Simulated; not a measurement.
**NaCl(001) slab, 2 layers: from the cell to its phonons**

Task: relax NaCl(001) slab, 2 layers, then find its harmonic phonons.

Main program and level: unnamed code; DFT PBEsol, scalar-relativistic, plane waves, PAW.

**1. The starting structure**

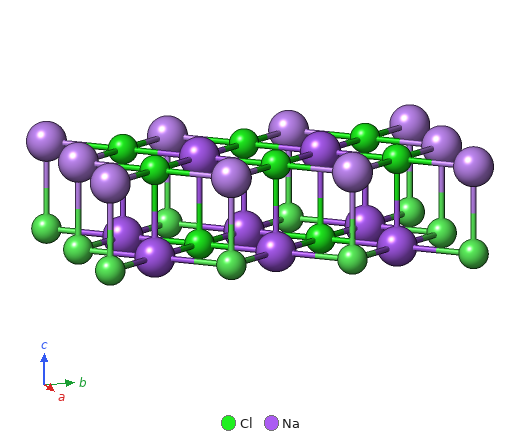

The starting structure, seen slightly off an axis (chlorine green, sodium purple). 1×2×1 cells are drawn. Some periodic images of atoms are drawn too.

The cell holds 4 atoms: 2 Cl and 2 Na. Its edges and angles: a = 3.988 Å, b = 3.988 Å, c = 15.820 Å, α = 90.0°, β = 90.0°, γ = 90.0°. Vacuum lies along c.

**2. Relaxation**

Harmonic phonons are second derivatives at a point where the forces vanish, and they are wanted at zero stress, so atoms and cell are relaxed first.

The program solves this slab on a cell height of its own, 29.4 Å, in place of the one typed.

input.yaml

```yaml
crystal:
  lattice:
    - [2.82, 2.82, 0.0]
    - [-2.82, 2.82, 0.0]
    - [0.0, 0.0, 15.82]
  atoms:
    - { symbol: Cl, position: [0.5, 0.5, 0.410872] }
    - { symbol: Cl, position: [0.0, 0.0, 0.589128] }
    - { symbol: Na, position: [0.0, 0.0, 0.410872] }
    - { symbol: Na, position: [0.5, 0.5, 0.589128] }
  periodic: [true, true, false]
kpoints:
  mp_grid: { grid: [6, 6, 1] }
hamiltonian:
  xc: pbesol
scf:
  occupations: { method: gaussian, width: 0.02 }
output:
  forces: true
  stress: true
  eigenvalues: true
  write_density: true
  write_potential: true
  elf: true
  volumetric_format: npy
relax:
  adjacent_minimum: "off"
  f_tol: 0.005
  max_steps: 80
  cell: { stress_2d_tol: 0.02 }
```

The run is started by

```bash
dft run input.yaml --threads 8 --pin off --max-ram 14336MiB --backend cpu --events-out ev --progress --plain --runs-dir out
```

Numbers of over 12 decimals in the logs are rounded to 6 here.

What it wrote:

```text
Warning: crystal.periodic: the lattice vector that does not repeat stood 0.000° off the slab's normal, 15.820 Å along it as the deck builds it. The run solves the slab on a vector along the normal, 29.440 Å long, with every atom where it was (on the deck's vector they left 13.00 Å outside them, and the widest stretch free of ions among them is 2.82 Å). A fractional position that the run reports is one of the run's ce [...]
crystal.periodic: the lattice vector that does not repeat stood 0.000° off the slab's normal, 15.820 Å along it as the deck builds it. The run solves the slab on a vector along the normal, 29.440 Å long, with every atom where it was (on the deck's vector they left 13.00 Å outside them, and the widest stretch free of ions among them is 2.82 Å). A fractional position that the run reports is one of the run's cell, which [...]
Engine: dft, aarch64-unknown-linux-gnu
Pseudopotentials: kind: paw
Pseudopotential: Cl, paw, valence charge 7, recommended cutoff 420 eV (normal), Cl.paw
Pseudopotential: Na, paw, valence charge 9, recommended cutoff 420 eV (normal), Na.paw
Functional definition: PBEsol
  exchange = pbesol_x
  correlation = pbesol_c
Crystal: 4 atoms, lattice volume = 468.238 Å³
Basis set: ecut = 420 eV, 9163 PW (Γ), exchange–correlation on 54×54×400 points (8 copies of the dense FFT grid, shifted against one another)
Bands: 20, of which v1, the nominal top of the filled ones, is band 16 counted from 1 (15 counted from 0)
Symmetry: 16 space group operations
Space group: P4/nmm (ITA 129), of the structure as read, at distance tolerance 7.8e-5 Å
k-points: 10 of 36
Non-local potential: Cl, projectors of the file, l = 0: 2, l = 1: 2, l = 2: 2
Non-local potential: Na, projectors of the file, l = 0: 3, l = 1: 2, l = 2: 1
PAW form: soft (Blöchl's): semilocal exchange-correlation on the pseudo side does not see the compensation charge
PAW frozen core: Cl, regenerated for the run's functional, and the local potential with it (the file was generated under x = pbe(κ = 0.804, μ = 0.219515), c = pbe(β = 0.066725))
PAW frozen core: Na, regenerated for the run's functional, and the local potential with it (the file was generated under x = pbe(κ = 0.804, μ = 0.219515), c = pbe(β = 0.066725))
PAW one-centre angular grid: Cl, 110 points (default); XC on 64 Gauss nodes
PAW one-centre angular grid: Na, 110 points (default); XC on 64 Gauss nodes
Initial density: superposition of atomic densities (neutral atoms: chi_scale 0, normalization atom), corrected by the library's trained network
Initial wavefunctions: pseudopotential atomic-orbital guess
Functional: x = pbesol(κ = 0.804, μ = 0.123457), c = pbesol(β = 0.046)
SCF iter   1: F=—  HF=-5080.217958 eV  |F-HF|=—  |Δ(HF+E_count)|=         —  Δρ=1.51e-3  dr2=1.43e-2  ethr=1.77e-3  ⟨swp⟩=9.9  Hψ=1276  notcnv=0
preconditioner: auto → Resta (q_TF=auto, 1.745 Å⁻¹)  ε∞=1.4  [insulator: Δε(μ)=4.851 eV  Ē_g=10.675 eV  σ=0.020 eV  W_gap=1.00  n_scr=44 (ndim 8)  ℏωp=6.9 eV  f_vac=0.775  D(μ)=0.00/eV (n_scr^D=0)  ε∞_Penn≈1.4  vacuum switching on, ρ_ref=8.3e-3 e/Å³]
SCF iter   2: F=—  HF=-5080.212353 eV  |F-HF|=—  |Δ(HF+E_count)|=   5.60e-3  Δρ=4.12e-4  dr2=6.13e-4  ethr=4.46e-5  ⟨swp⟩=4.4  Hψ=602  notcnv=0
SCF iter   3: F=—  HF=-5080.212487 eV  |F-HF|=—  |Δ(HF+E_count)|=   1.33e-4  Δρ=1.50e-4  dr2=8.80e-5  ethr=1.91e-6  ⟨swp⟩=3.2  Hψ=389  notcnv=0
SCF iter   4: F=—  HF=-5080.212642 eV  |F-HF|=—  |Δ(HF+E_count)|=   1.56e-4  Δρ=2.26e-5  dr2=1.89e-6  ethr=2.75e-7  ⟨swp⟩=2.9  Hψ=316  notcnv=0
iter 5 did not close the SCF: its close was put off for the readings that it lacked (scf_convergence_deferred on its scf_iter line)
SCF iter   5: F=-5080.212647 eV  HF=-5080.212646 eV  |F-HF|=3.56e-7  |Δ(HF+E_count)|=   4.04e-6  Δρ=5.40e-6  dr2=9.59e-8  ethr=5.91e-9  ⟨swp⟩=3.0  Hψ=439  notcnv=0
iter 6 did not close the SCF: its close was put off until two iterations running show no level that it waits for move by more than its bar (scf_convergence_deferred on its scf_iter line)
SCF iter   6: F=-5080.212647 eV  HF=-5080.212647 eV  |F-HF|=3.09e-8  |Δ(HF+E_count)|=   3.48e-7  Δρ=1.51e-6  dr2=1.53e-8  ethr=3.00e-10  ⟨swp⟩=13.2  Hψ=1779  notcnv=0
iter 7 did not close the SCF: its close was put off until two iterations running show no level that it waits for move by more than its bar (scf_convergence_deferred on its scf_iter line)
SCF iter   7: F=-5080.212647 eV  HF=-5080.212647 eV  |F-HF|=1.23e-8  |Δ(HF+E_count)|=   2.58e-8  Δρ=3.96e-7  dr2=5.33e-10  ethr=4.77e-11  ⟨swp⟩=7.9  Hψ=1354  notcnv=0
iter 8 did not close the SCF: its close was put off until two iterations running show no level that it waits for move by more than its bar (scf_convergence_deferred on its scf_iter line)
SCF iter   8: F=-5080.212647 eV  HF=-5080.212647 eV  |F-HF|=3.74e-10  |Δ(HF+E_count)|=   1.21e-8  Δρ=4.89e-8  dr2=1.17e-11  ethr=1.66e-12  ⟨swp⟩=8.0  Hψ=1221  notcnv=0
iter 9 did not close the SCF: its close was put off until two iterations running show no level that it waits for move by more than its bar (scf_convergence_deferred on its scf_iter line)
SCF iter   9: F=-5080.212647 eV  HF=-5080.212647 eV  |F-HF|=1.82e-11  |Δ(HF+E_count)|=  3.59e-10  Δρ=5.57e-9  dr2=1.49e-13  ethr=1.00e-12  ⟨swp⟩=5.4  Hψ=909  notcnv=0
SCF iter  10: F=-5080.212647 eV  HF=-5080.212647 eV  |F-HF|=5.46e-12  |Δ(HF+E_count)|=  2.55e-11  Δρ=8.80e-10  dr2=4.26e-15  ethr=1.00e-12  ⟨swp⟩=3.2  Hψ=702  notcnv=0
SCF 1 converged in 10 iterations: F = -5080.212647 eV  dr2 = 4.26e-15
  greatest PAW one-centre occupation: 0.999 electrons in one spin orbital (limit 2), on the Na atom at site 3 (counted from 0), in its partial waves of l = 0
relax step   1: F+E_penalty+E_count = -5080.21264672 eV  Δ(F+E_penalty+E_count) = +0.000e0 eV  max|allowed force component| = 1.898e-1 eV/Å  Δτ_max = 0.0000 Å  P = -1.194 N/m  Ω = 468.238 Å³  fix = [c, alpha, beta]  reactions: c +0.000 N/m  (10 SCF iters, accepted)
Crystal: 4 atoms, lattice volume = 457.935 Å³
Basis set: ecut = 420 eV, 9035 PW (Γ), exchange–correlation on 54×54×400 points (8 copies of the dense FFT grid, shifted against one another)
Initial density: handed on by an earlier stage of this run
Initial wavefunctions: those handed on with the density
iter 1 solved again at ethr=1.04e-4 eV; its pass at ethr=3.10e-3 eV (dr2=3.32e-2 eV) is discarded
SCF iter   1: F=—  HF=-5080.253856 eV  |F-HF|=—  |Δ(HF+E_count)|=         —  Δρ=1.07e-3  dr2=3.26e-2  ethr=1.04e-4  ⟨swp⟩=2.0  Hψ=1390  notcnv=0
[...]
SCF iter   1: F=—  HF=-5080.270347 eV  |F-HF|=—  |Δ(HF+E_count)|=         —  Δρ=6.91e-4  dr2=1.33e-2  ethr=4.15e-5  ⟨swp⟩=2.0  Hψ=1316  notcnv=0
preconditioner: auto → Resta (q_TF=auto, 1.757 Å⁻¹)  ε∞=1.4  [insulator: Δε(μ)=5.230 eV  Ē_g=11.241 eV  σ=0.020 eV  W_gap=1.00  n_scr=44 (ndim 8)  ℏωp=7.0 eV  f_vac=0.775  D(μ)=0.00/eV (n_scr^D=0)  ε∞_Penn≈1.4  vacuum switching on, ρ_ref=9.2e-3 e/Å³]
SCF iter   2: F=—  HF=-5080.266172 eV  |F-HF|=—  |Δ(HF+E_count)|=   4.17e-3  Δρ=3.82e-4  dr2=5.53e-4  ethr=4.15e-5  ⟨swp⟩=3.0  Hψ=329  notcnv=0
SCF iter   3: F=—  HF=-5080.265973 eV  |F-HF|=—  |Δ(HF+E_count)|=   2.00e-4  Δρ=1.16e-4  dr2=8.71e-5  ethr=1.73e-6  ⟨swp⟩=2.2  Hψ=282  notcnv=0
SCF iter   4: F=—  HF=-5080.265995 eV  |F-HF|=—  |Δ(HF+E_count)|=   2.29e-5  Δρ=2.00e-5  dr2=1.39e-6  ethr=2.72e-7  ⟨swp⟩=2.5  Hψ=320  notcnv=0
iter 5 did not close the SCF: its close was put off until two iterations running show no level that it waits for move by more than its bar (scf_convergence_deferred on its scf_iter line)
SCF iter   5: F=-5080.265997 eV  HF=-5080.265997 eV  |F-HF|=2.13e-8  |Δ(HF+E_count)|=   1.79e-6  Δρ=5.13e-6  dr2=1.10e-7  ethr=1.25e-9  ⟨swp⟩=16.0  Hψ=1859  notcnv=0
iter 6 did not close the SCF: its close was put off until two iterations running show no level that it waits for move by more than its bar (scf_convergence_deferred on its scf_iter line)
SCF iter   6: F=-5080.265997 eV  HF=-5080.265997 eV  |F-HF|=3.37e-10  |Δ(HF+E_count)|=   1.87e-8  Δρ=1.03e-6  dr2=3.23e-9  ethr=3.44e-10  ⟨swp⟩=9.0  Hψ=1518  notcnv=0
SCF iter   7: F=-5080.265997 eV  HF=-5080.265997 eV  |F-HF|=5.07e-10  |Δ(HF+E_count)|=  3.82e-11  Δρ=2.09e-7  dr2=9.31e-11  ethr=1.01e-11  ⟨swp⟩=6.0  Hψ=1190  notcnv=0
SCF 3 converged in 7 iterations: F = -5080.265997 eV  dr2 = 9.31e-11
relax step   3: F+E_penalty+E_count = -5080.26599718 eV  Δ(F+E_penalty+E_count) = -1.639e-2 eV  max|allowed force component| = 5.118e-2 eV/Å  Δτ_max = 0.0550 Å  P = -0.317 N/m  Ω = 449.285 Å³  energy of the carried Pulay correction = +4.597e-5 eV  fix = [c, alpha, beta]  reactions: c +0.000 N/m  (7 SCF iters, dr2 threshold 4.00e-7 eV, accepted)
[...]
relax step   4: F+E_penalty+E_count = -5080.26988486 eV  Δ(F+E_penalty+E_count) = -3.888e-3 eV  max|allowed force component| = 1.211e-2 eV/Å  Δτ_max = 0.0219 Å  P = -0.105 N/m  Ω = 444.429 Å³  energy of the carried Pulay correction = +5.805e-5 eV  fix = [c, alpha, beta]  reactions: c +0.000 N/m  (6 SCF iters, dr2 threshold 1.64e-7 eV, accepted)
[...]
relax step   5: F+E_penalty+E_count = -5080.27025473 eV  Δ(F+E_penalty+E_count) = -3.699e-4 eV  max|allowed force component| = 1.119e-3 eV/Å  Δτ_max = 0.0076 Å  P = -0.006 N/m  Ω = 442.377 Å³  energy of the carried Pulay correction = +6.320e-5 eV  fix = [c, alpha, beta]  reactions: c +0.000 N/m  (8 SCF iters, accepted)
Initial wavefunctions: pseudopotential atomic-orbital guess (no wavefunctions were taken with the density)
iter 1 solved again at ethr=2.34e-7 eV; its pass at ethr=3.10e-3 eV (dr2=7.48e-5 eV) is discarded
SCF iter   1: F=—  HF=-5080.270335 eV  |F-HF|=—  |Δ(HF+E_count)|=         —  Δρ=9.68e-6  dr2=4.97e-8  ethr=2.34e-7  ⟨swp⟩=5.1  Hψ=2099  notcnv=0
eigensolver tolerance schedule: the retry pair's looser diagonalisation over-reported the residual by 1502.41 of it (diagonalisation noise at 0.13 of the residual, at the tolerance the schedule requests for it); recorded, not acted on — ethr = c·dr2/N_el stays at c = 1.0e-1
preconditioner: auto → Resta (q_TF=auto, 1.761 Å⁻¹)  ε∞=1.4  [insulator: Δε(μ)=5.206 eV  Ē_g=11.204 eV  σ=0.020 eV  W_gap=1.00  n_scr=44 (ndim 8)  ℏωp=7.1 eV  f_vac=0.774  D(μ)=0.00/eV (n_scr^D=0)  ε∞_Penn≈1.4  vacuum switching on, ρ_ref=9.1e-3 e/Å³]
SCF iter   2: F=—  HF=-5080.270159 eV  |F-HF|=—  |Δ(HF+E_count)|=   1.76e-4  Δρ=4.64e-6  dr2=1.15e-8  ethr=1.55e-10  ⟨swp⟩=3.9  Hψ=537  notcnv=0
SCF iter   3: F=—  HF=-5080.270159 eV  |F-HF|=—  |Δ(HF+E_count)|=   3.81e-8  Δρ=7.07e-7  dr2=1.51e-9  ethr=3.61e-11  ⟨swp⟩=2.0  Hψ=360  notcnv=0
SCF iter   4: F=—  HF=-5080.270159 eV  |F-HF|=—  |Δ(HF+E_count)|=  2.96e-10  Δρ=2.87e-7  dr2=9.39e-11  ethr=4.73e-12  ⟨swp⟩=3.9  Hψ=423  notcnv=0
SCF iter   5: F=—  HF=-5080.270159 eV  |F-HF|=—  |Δ(HF+E_count)|=  2.11e-10  Δρ=8.00e-8  dr2=6.30e-12  ethr=1.00e-12  ⟨swp⟩=2.3  Hψ=260  notcnv=0
SCF iter   6: F=-5080.270159 eV  HF=-5080.270159 eV  |F-HF|=1.09e-11  |Δ(HF+E_count)|=  2.36e-11  Δρ=1.60e-8  dr2=3.40e-13  ethr=1.00e-12  ⟨swp⟩=8.7  Hψ=1140  notcnv=0
SCF 6 converged in 6 iterations: F = -5080.270159 eV  dr2 = 3.40e-13
relax step   6: F+E_penalty+E_count = -5080.27015868 eV  Δ(F+E_penalty+E_count) = +9.604e-5 eV  max|allowed force component| = 1.136e-3 eV/Å  Δτ_max = 0.0000 Å  P = -0.005 N/m  Ω = 442.377 Å³  fix = [c, alpha, beta]  reactions: c +0.000 N/m  stress off target by 5.03e-3 N/m on what of the cell is left free  SCF on the basis re-selected at this cell (its energy is not comparable with the rows above)  (6 SCF iters)
basis re-selected at this cell: Δ(F+E_penalty+E_count) = +9.604e-5 eV, ΔP = +0.001 N/m vs the last step (what re-selecting the basis moved, of the pressure what is left beyond the Pulay correction that the steps carried, after the strain that the cell walked since its last selection, with what the two solves' SCF thresholds leave and, on support functions, any second-order correction that the steps lacked; it is no m [...]
SCF converged after 6 iterations
Free energy (F): -5080.270159 eV
Harris-Foulkes:  -5080.270159 eV  (|F-HF|=1.09e-11)
Internal energy: -5080.270159 eV  (E = F + TS)
E sigma→0 (E₀):  -5080.270159 eV
Fermi energy:    -4.243746 eV
--- Per-component energies (eV) ---
  E_band       = -718.717963
  E_kinetic    = 565.043373
  E_local      = -38118.108497  (includes V_loc(G=0)·N_el)
  E_nonlocal   = 289.662526
  E_hartree    = 18480.363550
  E_xc         = -289.759700
  E_vxc        = -343.353256  (∫ρ·V_xc dr)
  E_paw        = -1790.648188  (= ΣΔE_a)
  E_vpaw       = -72.689383  (= ΣTr[D̂ρ^β])
  E_aug_tail   = 0.000152  (compensation charges beyond the density's cutoff)
  E_ewald      = 15782.910374
  E_core_change = 0.266252  (= ΣΔE_core)
  E_smearing   = -0.000000  (= −TS)
  E_closure    = 0.000000  (closes the sum)
  Σ components = -5080.270159   (vs F -5080.270159, Δ=0.00e0)
--- Forces (eV/Å), atoms counted from 1 ---
  atom   1  Cl     0.00000000     0.00000000    -0.00113571
  atom   2  Cl     0.00000000     0.00000000     0.00113571
  atom   3  Na    -0.00000000     0.00000000    -0.00011578
  atom   4  Na    -0.00000000     0.00000000     0.00011578
  max |Σ_I F_I| component: 1.36e-20 eV/Å
--- 2D stress c σ (N/m, compression-positive) ---
       -0.005030       0.000000       0.000000
       -0.000000      -0.005030       0.000000
        0.000000       0.000000       0.000000
  P = ½ c Tr σ = -0.0050 N/m
--- Band table (eV; the first three rows and the last of 10) ---
  k-point 0: bands = [... 12 lower, -7.1148, -7.1148, -6.8467, -6.8467, -1.6408 (-1.6408°), -0.7668 (-0.7673°), 0.1270, 0.3642]
  k-point 1: bands = [... 12 lower, -7.2085, -7.0859, -7.0039, -6.8523, -1.1481 (-1.1481°), -0.5137 (-0.5142°), 0.4199, 0.6639]
  k-point 2: bands = [... 12 lower, -7.4333, -7.0406, -7.0137, -6.8771, -0.0733 (-0.0733°), 0.0378 (0.0377°), 1.0207, 1.3978]
  k-point 9: bands = [... 12 lower, -7.7457, -7.7457, -7.1615, -7.1615, 0.9481, 0.9481, 1.6956, 1.6956]
  ° read free of the cell's end (the report's vacuum.weakly_bound_levels)
--- Relaxed structure (5 steps of the walk, 5 accepted, 1 SCFs on fresh bases) ---
  F+E_penalty+E_count = -5080.27015868 eV   max|allowed force component| = 1.136e-3 eV/Å   (the final SCF, on the basis selected at the relaxed cell)
  cell:  # Å, volume = 442.3765 Å³
    - [2.741019, 2.741019, 0.0]
    - [-2.741019, 2.741019, 0.0]
    - [0.0, 0.0, 29.440020]
  atoms:
    - { symbol: Cl, position: [0.500000, 0.500000, 0.218830] }
    - { symbol: Cl, position: [0, 0, 0.318534] }
    - { symbol: Na, position: [0, 0, 0.223937] }
    - { symbol: Na, position: [0.500000, 0.500000, 0.313427] }
```

Run time: 8.6 s. Hardware: 8 threads of Arm Neoverse V1, shared host; peak memory 0.87 GiB.

The steps of the relaxation:

| step | energy less that of the first step (eV) | largest force component (eV/Å) | volume (Å³) |
| --- | --- | --- | --- |
| 1 | 0.0000 | 0.1898 | 468.24 |
| 2 | -0.0370 | 0.1220 | 457.94 |
| 3 | -0.0534 | 0.0512 | 449.28 |
| 4 | -0.0572 | 0.0121 | 444.43 |
| 5 | -0.0576 | 0.0011 | 442.38 |
| 6* | -0.0575 | 0.0011 | 442.38 |

Relaxation steps marked * repeat the geometry before them on a plane-wave basis chosen anew for their cell, so energy and pressure can jump there.

The run keeps the 16 symmetry operations that it works with, so distortions that break them were not tested.

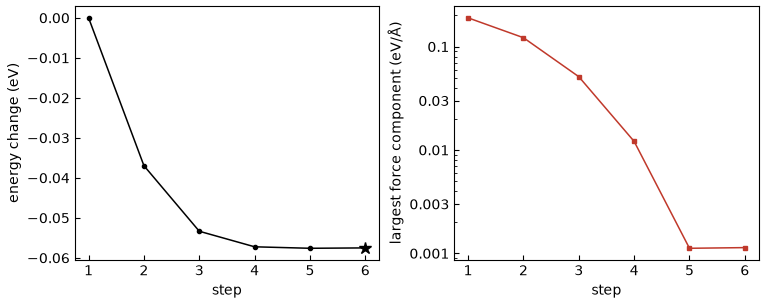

Energy and largest force along the relaxation. Stars mark steps on a basis chosen anew.

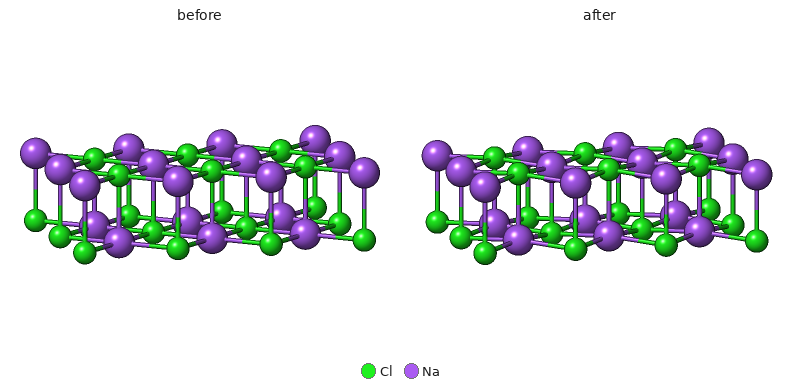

Before and after, at one scale.

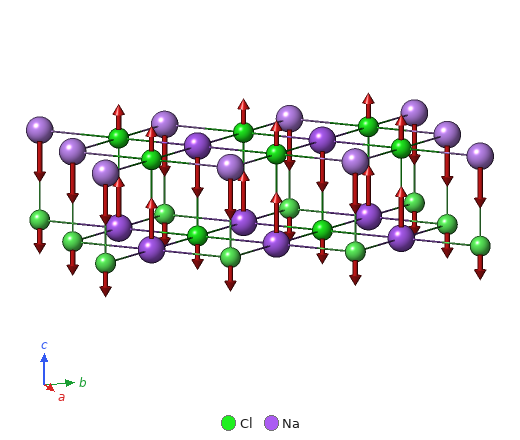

Displacements in the relaxation, exaggerated, measured against the changing cell; the longest in the cell stands for 0.09 Å. 1×2×1 cells are drawn. Some periodic images of atoms are drawn too.

| cell as run | before | after | change |
| --- | --- | --- | --- |
| a (Å) | 3.988 | 3.876 | -2.8 % |
| b (Å) | 3.988 | 3.876 | -2.8 % |

The atoms that moved most (Å, along periodic axes as changes of fractional coordinates times the final cell, across vacuum about the mean position):

| atom | dx | dy | dz | length |
| --- | --- | --- | --- | --- |
| Na4 | 0.000 | 0.000 | -0.093 | 0.093 |
| Na3 | 0.000 | 0.000 | 0.093 | 0.093 |
| Cl2 | 0.000 | 0.000 | 0.058 | 0.058 |
| Cl1 | 0.000 | 0.000 | -0.058 | 0.058 |

Numbers from this step:

* gap on the k-mesh: 5.206 eV
* direct gap on mesh: 5.206 eV
* area per atom: 3.757 Å²

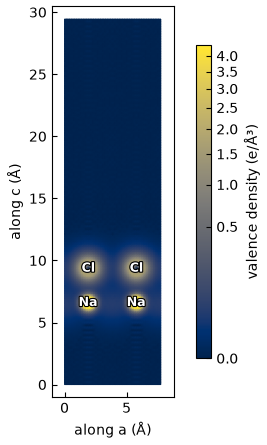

Valence density in the ac plane at fractional y = 0.000, with atoms of Cl and Na within 0.2 Å of it. It is the smooth field of the valence electrons, not physical close to the nuclei. The map starts off the cell's origin, so that atoms lie inside it. The colour scale is stretched toward low values.

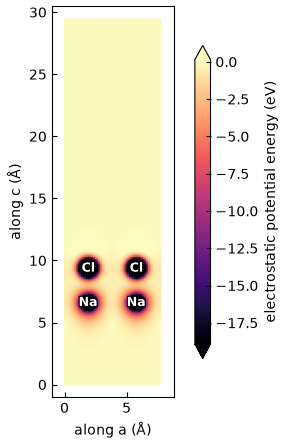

Electrostatic potential energy in the ac plane at fractional y = 0.000, with atoms of Cl and Na within 0.2 Å of it. With pseudopotentials it is smooth inside the atoms' cores, unlike the true potential. The map starts off the cell's origin, so that atoms lie inside it.

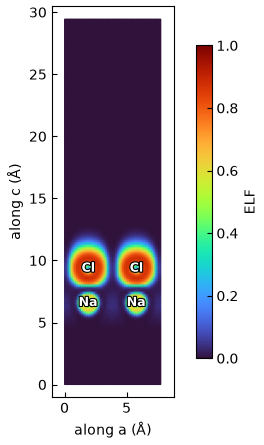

ELF in the ac plane at fractional y = 0.000, with atoms of Cl and Na within 0.2 Å of it. It is the smooth field of the valence electrons, not physical close to the nuclei. The map starts off the cell's origin, so that atoms lie inside it.

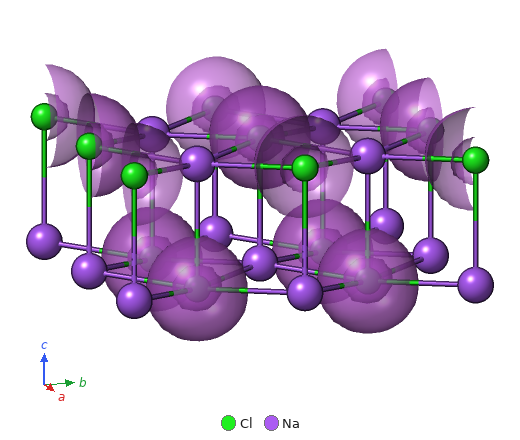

Surface of ELF = 0.8. 2×2×1 cells are drawn.

The relaxation ends with a largest force component of 0.0011 eV/Å.

(Continued in part 2 of 3.)

[Logs are printed without paths, hosts, clocks, repeated set-up lines and the standing remarks that a program may print on its own settings, such as how far it seeks lower states.]

[Hosts, paths, dates, database ids (printed as entryN), source tags and the programs' standing remarks are cut or masked in the printed files.]
